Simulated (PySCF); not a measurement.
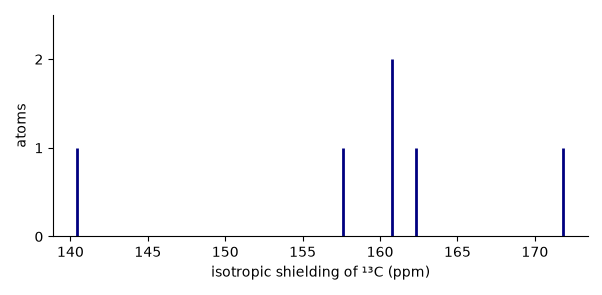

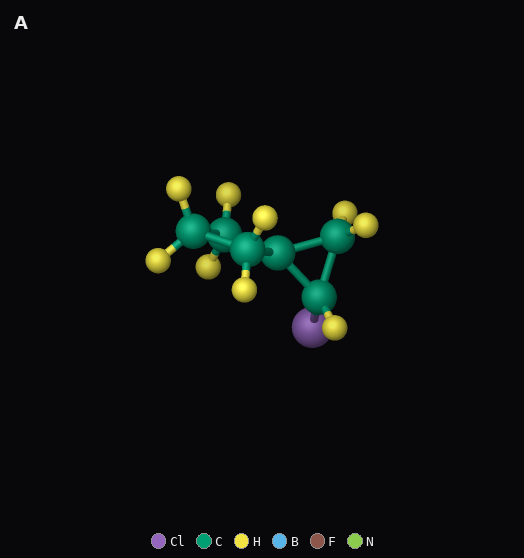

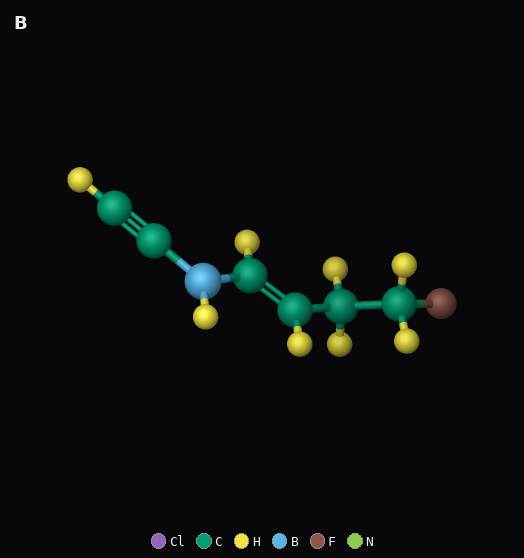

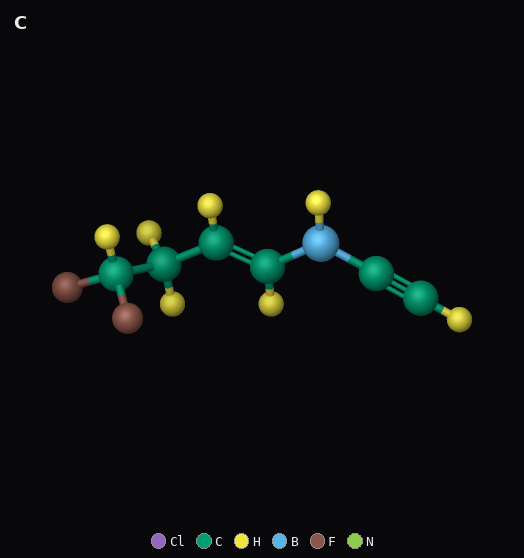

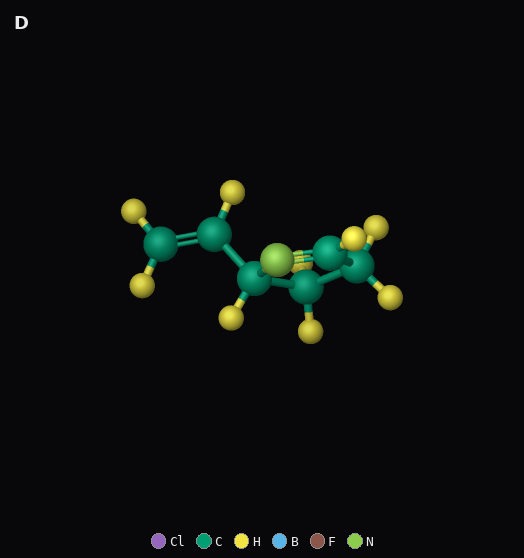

The sticks are computed shieldings of one of the molecules, for one fixed geometry (GFN2-xTB) with near-equal lines merged to their mean. Low shielding means a high chemical shift. Method: GIAO PBE0/pcSseg-1 NMR shielding, non-relativistic, gas phase (PySCF 2.14.0).

Which molecule gives this pattern?

Answer. A, `Cl[C@H]1CC12CCC2`. Its 6 C atoms give lines at 140.5, 157.6, 160.8 (2 atoms), 162.3, 171.8 ppm.

The geometry is semi-empirical. Around B such bond lengths and angles can be off by a tenth of an ångström or more and by several degrees, and values that hang on the shape move with them.

Time and hardware: 4 timed runs behind this (PBE0/pcSseg-1 NMR shielding; inputs of 16 atoms) took 36 to 45 s of wall time each, on one thread of Arm Neoverse N1 or Intel Xeon at 2.7 GHz. The hosts were shared with other jobs.
